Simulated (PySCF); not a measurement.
C4H11B2F3Si (SMILES CCCBB[SiH2]C(F)(F)F)

| atom | x (Å) | y (Å) | z (Å) |
| --- | --- | --- | --- |
| C | 3.2118 | 1.0811 | 0.0971 |
| C | 2.2682 | 0.0830 | -0.5654 |
| C | 1.0746 | -0.2488 | 0.3340 |
| B | 0.0032 | -1.2595 | -0.2552 |
| B | -1.2882 | -1.7951 | 0.5494 |
| Si | -3.0060 | -0.8460 | 0.4947 |
| C | -2.6950 | 1.0084 | -0.0658 |
| F | -3.8074 | 1.7630 | -0.1476 |
| F | -2.1053 | 1.0808 | -1.2826 |
| F | -1.8620 | 1.6683 | 0.7772 |
| H | 3.5994 | 0.6796 | 1.0319 |
| H | 4.0540 | 1.3051 | -0.5543 |
| H | 2.6911 | 2.0114 | 0.3152 |
| H | 2.8179 | -0.8321 | -0.7971 |
| H | 1.9059 | 0.5005 | -1.5069 |
| H | 1.4494 | -0.6054 | 1.2986 |
| H | 0.5528 | 0.6854 | 0.5666 |
| H | 0.1769 | -1.5905 | -1.3720 |
| H | -1.2999 | -2.7969 | 1.1626 |
| H | -3.7551 | -0.6135 | 1.7419 |
| H | -3.9952 | -1.2619 | -0.5133 |

Geometry: GFN2-xTB.

Computed with PySCF 2.14.0, PBE0/pcSseg-1, SCF density, gas phase, non-relativistic.

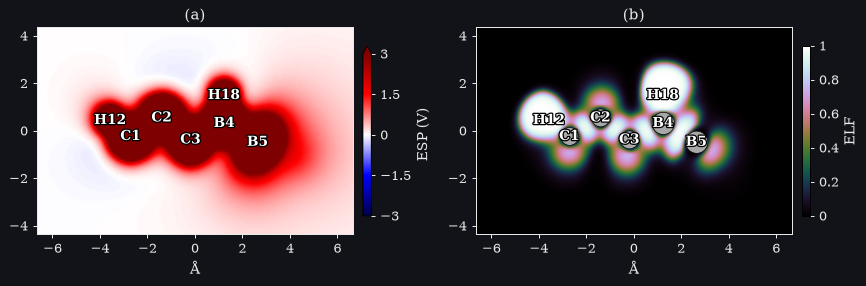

Figure 1. (a) electrostatic potential; (b) electron localisation function on the plane of atoms B5, B4 and H18. Grey discs cover the atomic cores in the ELF map.

**What do the fields say about this system?**

The plane passes through C, B and H nuclei.
C–C (1.53 Å): the ELF peaks at about 0.95 between the atoms, as expected for localised, covalent bonding.
C–B (1.59 Å): the ELF peaks at about 0.95 between the atoms, as expected for a shared electron pair.
B–B (1.61 Å): the ELF peaks at about 1 between the atoms; a shared electron pair.
C–H (1.09 Å): the ELF climbs to about 1 towards the hydrogen, as it does in any bond to H: a covalent bond by its length.
The potential has no marked negative region in this plane.

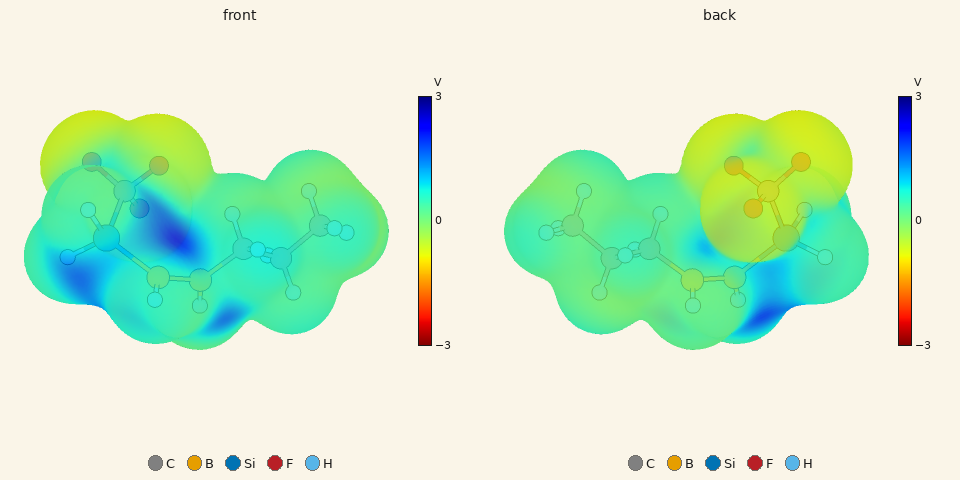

Figure 2. The electrostatic potential painted on the density surface at 0.002 e/bohr³, seen from the front and from behind; the colour scale runs from red (negative) to blue (positive).

**Which sites attract a positive test charge, and which a negative one?**

A positive charge is drawn to the negative regions and a negative charge to the positive ones. The most negative region (about −0.8 V) lies over F8, F9 and F10, the most positive (about +2.0 V) over B5.

**How polar is the molecule by this calculation?**

Its dipole moment is 2.71 D.

Time and hardware: the PBE0/pcSseg-1 NMR shielding run behind this (21 atoms in its input) took 1.9 min (wall time) on one thread of Arm Neoverse N1, with a peak memory of 1.1 GiB. The host was shared with other jobs.
